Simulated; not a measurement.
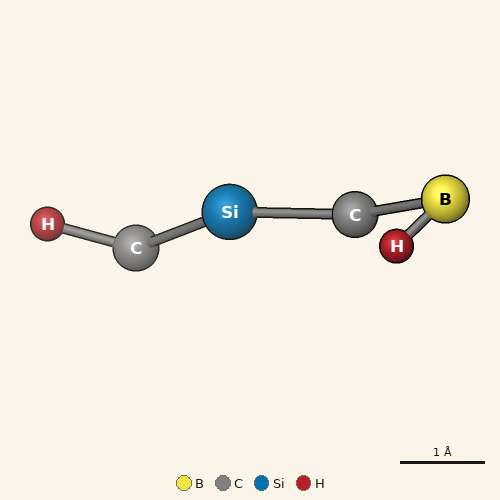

The picture shows the input geometry.

Input file:

```yaml
crystal:
  periodic: [false, false, false]
  atoms:
    - {symbol: B, position_ang: [1.699517, 0.137128, -1.460074]}
    - {symbol: C, position_ang: [0.634549, 0.186606, -0.568356]}
    - {symbol: Si, position_ang: [-0.555284, -0.209575, 0.505130]}
    - {symbol: C, position_ang: [-1.899147, 0.229978, 1.567106]}
    - {symbol: H, position_ang: [0.903291, 0.036168, -1.582627]}
    - {symbol: H, position_ang: [-2.473831, -0.480053, 2.172370]}
basis:
  gaussian: {orbitals: def2-SVP}
total_charge: 1
hamiltonian: {xc: pbe, dispersion: d4}
relax: {f_tol: 0.03, max_steps: 250}
```

It was started with:

```sh
dft run in.yaml --threads 2 --pin off --events-out ev --progress --plain --max-ram 4352MiB
```

Result (its end):

```
mean field -10631.22250492 eV, -390.6902209544 hartree, gradient 7.6e-6 eV, S^2 0.000000; 5 other end points of the search recorded, 0 dependent functions left out
the calculation of the forces begins
reference -10631.22253642 eV, -390.6902221119 hartree; 16, 16 occupied and 54, 54 virtual orbitals, 782 factors
Total energy: -10631.34797174 eV, -390.6948317749 hartree
Atom 0 at     1.931443    -0.423338    -1.179499 Å, force    -0.003314     0.003433    -0.004232 eV/Å
Atom 1 at     0.744288     0.274491    -0.678128 Å, force    -0.003010    -0.000549     0.006515 eV/Å
Atom 2 at    -0.168340    -0.312299     0.741125 Å, force     0.000589    -0.001870     0.000401 eV/Å
Atom 3 at    -1.823119    -0.148990     1.184012 Å, force     0.005378    -0.003718     0.006583 eV/Å
Atom 4 at     0.108316     0.674679    -1.506632 Å, force     0.003550    -0.001577    -0.002636 eV/Å
Atom 5 at    -2.483493    -0.164291     2.072670 Å, force    -0.003193     0.004281    -0.006630 eV/Å
Dipole moment:     0.193734    -0.023610    -0.024152 e Å
```

The calculation behind this (6 atoms in its input) needed 25 s of wall time on 2 threads of Arm Neoverse V1. The host was shared with other jobs. The program was a development build.
